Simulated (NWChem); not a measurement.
Polarizability calculation, with input and output: AlH$_{3}$O (part 1 of 2)

AlH$_{3}$O (AlH2(OH)), SMILES [H][Al]([H])[OH], computed with B97/LANL2DZ, RKS, core potentials lanl2dz ecp (NWChem 7.3.0).

The geometry comes from this level: GFN2-xTB.

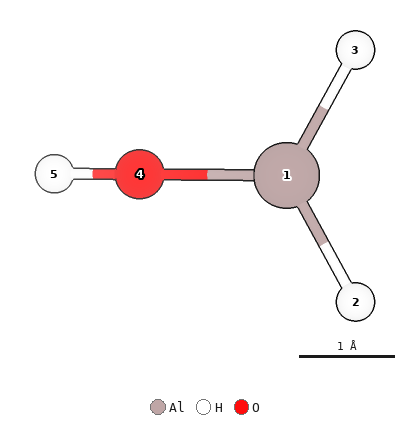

*The structure (ball-and-stick view, seen at a tilt; atoms are numbered from 1 in the order of the input). Sticks mark near contacts.*

Bond lengths as drawn: Al–H 1.53 Å, Al–O 1.64 Å and H–O 0.95 Å.

**Input file**
```
echo
start mymol
memory 2200 mb

geometry noautosym nocenter noautoz
 Al       0.271770       0.451120      -0.109270
 H        1.798980       0.417230      -0.221380
 H       -0.481020       1.769010      -0.311810
 O       -0.555450      -0.920030       0.226660
 H       -1.034280      -1.717330       0.415800
end

basis spherical
 * library "lanl2dz ecp"
end

ecp
 Al library "lanl2dz ecp"
end

dft
 xc becke97
 grid medium
 mulliken
end

property
 response 1 0.0773
end

task dft property
```

Launch command:
```bash
nwchem mymol.nw > mymol.out
```

**Log**
```
============================== echo of input deck ==============================
echo
start mymol
memory 2200 mb

geometry noautosym nocenter noautoz
 Al       0.271770       0.451120      -0.109270
 H        1.798980       0.417230      -0.221380
 H       -0.481020       1.769010      -0.311810
 O       -0.555450      -0.920030       0.226660
 H       -1.034280      -1.717330       0.415800
end

basis spherical
 * library "lanl2dz ecp"
end

ecp
 Al library "lanl2dz ecp"
end

dft
 xc becke97
 grid medium
 mulliken
end

property
 response 1 0.0773
end

task dft property
================================================================================

             Northwest Computational Chemistry Package (NWChem) 7.3.0
             --------------------------------------------------------

           Job information
           ---------------

    nwchem branch   = 7.3.0
    use scalapack   = T
    input           = mymol.nw
    prefix          = mymol.
    data base       = ./mymol.db
    status          = startup
    nproc           =        1

           Memory information
           ------------------

    heap     =     72089600 doubles =      550.0 Mbytes
    stack    =     72089597 doubles =      550.0 Mbytes
    global   =    144179200 doubles =     1100.0 Mbytes (distinct from heap & stack)
    total    =    288358397 doubles =     2200.0 Mbytes
    verify   = yes
    hardfail = no

           Directory information
           ---------------------

  0 permanent = .
  0 scratch   = .

                                NWChem Input Module
                                -------------------

 Scaling coordinates for geometry "geometry" by  1.889725989
 (inverse scale =  0.529177249)

                             Geometry "geometry" -> ""
                             -------------------------

 Output coordinates in angstroms (scale by  1.889725989 to convert to a.u.)

  No.       Tag          Charge          X              Y              Z
 ---- ---------------- ---------- -------------- -------------- --------------
    1 Al                  13.0000     0.27177000     0.45112000    -0.10927000
    2 H                    1.0000     1.79898000     0.41723000    -0.22138000
    3 H                    1.0000    -0.48102000     1.76901000    -0.31181000
    4 O                    8.0000    -0.55545000    -0.92003000     0.22666000
    5 H                    1.0000    -1.03428000    -1.71733000     0.41580000

      Atomic Mass
      -----------

      Al                26.981540
      H                  1.007825
      O                 15.994910

 Effective nuclear repulsion energy (a.u.)      53.3196524171

            Nuclear Dipole moment (a.u.)
            ----------------------------
        X                 Y               Z
 ---------------- ---------------- ----------------
    -1.1846881195    -1.9403139533     0.5203927427

            XYZ format geometry
            -------------------
     5
 geometry
 Al                    0.27177000     0.45112000    -0.10927000
 H                     1.79898000     0.41723000    -0.22138000
 H                    -0.48102000     1.76901000    -0.31181000
 O                    -0.55545000    -0.92003000     0.22666000
 H                    -1.03428000    -1.71733000     0.41580000

 ==============================================================================
                                internuclear distances
 ------------------------------------------------------------------------------
       center one      |      center two      | atomic units |  angstroms
 ------------------------------------------------------------------------------
    2 H                |   1 Al               |     2.89448  |     1.53169
    3 H                |   1 Al               |     2.89353  |     1.53119
    4 O                |   1 Al               |     3.09199  |     1.63621
    5 H                |   4 O                |     1.79349  |     0.94907
 ------------------------------------------------------------------------------
                         number of included internuclear distances:          4
 ==============================================================================

 ==============================================================================
                                 internuclear angles
 ------------------------------------------------------------------------------
        center 1       |       center 2       |       center 3       |  degrees
 ------------------------------------------------------------------------------
    2 H                |   1 Al               |   3 H                |   119.97
    2 H                |   1 Al               |   4 O                |   120.04
    3 H                |   1 Al               |   4 O                |   119.99
    1 Al               |   4 O                |   5 H                |   179.63
 ------------------------------------------------------------------------------
                            number of included internuclear angles:          4
 ==============================================================================

 Summary of "ao basis" -> "" (spherical)
 ------------------------------------------------------------------------------
       Tag                 Description            Shells   Functions and Types
 ---------------- ------------------------------  ------  ---------------------
 *                        lanl2dz ecp                 on all atoms

                 ECP       "ecp basis" -> "" (cartesian)
                -----
  [basis functions not shown]

                              NWChem Property Module
                              ----------------------

                                 NWChem DFT Module
                                 -----------------

                      Basis "ao basis" -> "ao basis" (spherical)
                      -----
  [basis functions not shown]

 Summary of "ao basis" -> "ao basis" (spherical)
 ------------------------------------------------------------------------------
       Tag                 Description            Shells   Functions and Types
 ---------------- ------------------------------  ------  ---------------------
 Al                       lanl2dz ecp                4        8   2s2p
 H                        lanl2dz ecp                2        2   2s
 O                        lanl2dz ecp                5        9   3s2p

 Summary of "ao basis" -> "ao basis" (spherical)
 ------------------------------------------------------------------------------
       Tag                 Description            Shells   Functions and Types
 ---------------- ------------------------------  ------  ---------------------
 Al                       lanl2dz ecp                4        8   2s2p
 H                        lanl2dz ecp                2        2   2s
 O                        lanl2dz ecp                5        9   3s2p

  Caching 1-el integrals

            General Information
            -------------------
          SCF calculation type: DFT
          Wavefunction type:  closed shell.
          No. of atoms     :     5
          No. of electrons :    14
           Alpha electrons :     7
            Beta electrons :     7
          Charge           :     0
          Spin multiplicity:     1
          Use of symmetry is: off; symmetry adaption is: off
          Maximum number of iterations:  50
          AO basis - number of functions:    23
                     number of shells:    15
          Convergence on energy requested:  1.00D-06
          Convergence on density requested:  1.00D-05
          Convergence on gradient requested:  5.00D-04

              XC Information
              --------------
                    Becke 1997 Method XC Potential
                     Hartree-Fock (Exact) Exchange  0.194
                    Becke 1997 Exchange Functional  1.000
                  Becke 1997 Correlation Potential  1.000

             Grid Information
             ----------------
          Grid used for XC integration:  medium
          Radial quadrature: Mura-Knowles
          Angular quadrature: Lebedev.
          Tag              B.-S. Rad. Rad. Pts. Rad. Cut. Ang. Pts.
          ---              ---------- --------- --------- ---------
          Al                  1.25       88           8.0       590
          H                   0.35       45          10.0       434
          O                   0.60       49           8.0       434
          Grid pruning is: on
          Number of quadrature shells:   272
          Spatial weights used:  Erf1

          Convergence Information
          -----------------------
          Convergence aids based upon iterative change in
          total energy or number of iterations.
          Levelshifting, if invoked, occurs when the
          HOMO/LUMO gap drops below (HL_TOL):  1.00D-02
          DIIS, if invoked, will attempt to extrapolate
          using up to (NFOCK): 10 stored Fock matrices.

                    Damping( 0%)  Levelshifting(0.5)       DIIS
                  --------------- ------------------- ---------------
          dE  on:    start            ASAP                start
          dE off:    2 iters         50 iters            50 iters

      Screening Tolerance Information
      -------------------------------
          Density screening/tol_rho:  1.00D-10
          AO Gaussian exp screening on grid/accAOfunc:  14
          CD Gaussian exp screening on grid/accCDfunc:  20
          XC Gaussian exp screening on grid/accXCfunc:  20
          Schwarz screening/accCoul:  1.00D-08

      Superposition of Atomic Density Guess
      -------------------------------------

 Sum of atomic energies:         -78.46945872

      Non-variational initial energy
      ------------------------------

 Total energy =     -78.175146
 1-e energy   =    -142.981706
 2-e energy   =      46.317892
 HOMO         =      -0.353820
 LUMO         =       0.006138

   Time after variat. SCF:      0.1

     ---------------------------------------------
      Total Density - Mulliken Population Analysis
     ---------------------------------------------

    Atom       Charge   Shell Charges
 -----------   ------   -------------------------------------------------------
    1 Al   3     1.88   0.67  0.37  0.64  0.20
    2 H    1     1.21   0.47  0.74
    3 H    1     1.21   0.47  0.74
    4 O    8     9.23   2.00  0.95  0.85  3.92  1.52
    5 H    1     0.46   0.36  0.11
   Time prior to 1st pass:      0.1

 Grid_pts file          = ./mymol.gridpts.0
 Record size in doubles =  12289        No. of grid_pts per rec  =   3070
 Max. records in memory =     59        Max. recs in file   = *********

           Memory utilization after 1st SCF pass:
           Heap Space remaining (MW):       37.81            37806528
          Stack Space remaining (MW):       72.09            72089292

   convergence    iter        energy       DeltaE   RMS-Dens  Diis-err    time
 ---------------- ----- ----------------- --------- --------- ---------  ------
 d= 0,ls=0.0,diis     1    -78.9518602628 -9.74D+01  4.24D-02  5.12D-01     0.4
 d= 0,ls=0.0,diis     2    -78.8305908460  1.21D-01  2.83D-02  1.69D+00     0.6
 d= 0,ls=0.0,diis     3    -79.0073882624 -1.77D-01  1.86D-03  4.67D-03     0.8
 d= 0,ls=0.0,diis     4    -79.0079529928 -5.65D-04  1.14D-04  1.04D-05     1.0
 d= 0,ls=0.0,diis     5    -79.0079548330 -1.84D-06  1.96D-05  2.47D-07     1.2
 d= 0,ls=0.0,diis     6    -79.0079548693 -3.63D-08  2.28D-06  2.90D-09     1.4

         Total DFT energy =      -79.007954869294
      One electron energy =     -145.032264315589
           Coulomb energy =       58.003114695585
    Exchange-Corr. energy =      -10.467472617494
 Nuclear repulsion energy =       18.488667368204

 Numeric. integr. density =       13.999999993219

     Total iterative time =      1.3s

                       DFT Final Molecular Orbital Analysis
                       ------------------------------------

 Vector    1  Occ=2.000000D+00  E=-1.909214D+01
              MO Center= -5.6D-01, -9.2D-01,  2.3D-01, r^2= 1.5D-02
   Bfn.  Coefficient  Atom+Function         Bfn.  Coefficient  Atom+Function
  ----- ------------  ---------------      ----- ------------  ---------------
    13      0.998883  4 O  s

 Vector    2  Occ=2.000000D+00  E=-9.698260D-01
              MO Center= -6.1D-01, -1.0D+00,  2.5D-01, r^2= 5.2D-01
   Bfn.  Coefficient  Atom+Function         Bfn.  Coefficient  Atom+Function
  ----- ------------  ---------------      ----- ------------  ---------------
    14      0.494273  4 O  s                 15      0.465741  4 O  s
    13     -0.234976  4 O  s                 22      0.160392  5 H  s
     1      0.066749  1 Al s                 17     -0.043739  4 O  py
     4     -0.031051  1 Al py                23      0.027411  5 H  s
    16     -0.025988  4 O  px

 Vector    3  Occ=2.000000D+00  E=-5.434095D-01
              MO Center= -5.2D-01, -8.5D-01,  2.1D-01, r^2= 1.1D+00
   Bfn.  Coefficient  Atom+Function         Bfn.  Coefficient  Atom+Function
  ----- ------------  ---------------      ----- ------------  ---------------
    17      0.489092  4 O  py                16      0.294278  4 O  px
    22     -0.256544  5 H  s                  1      0.216906  1 Al s
    20      0.161683  4 O  py                15      0.128425  4 O  s
    18     -0.117526  4 O  pz                23     -0.101481  5 H  s
    19      0.097285  4 O  px                 4     -0.064275  1 Al py
```

Cost: the NWChem run behind this (5 atoms in its input) took 8.1 s (wall time) on one thread of Intel Xeon Platinum 8175M (Skylake/Cascade Lake). The host was shared, so the time is rough.
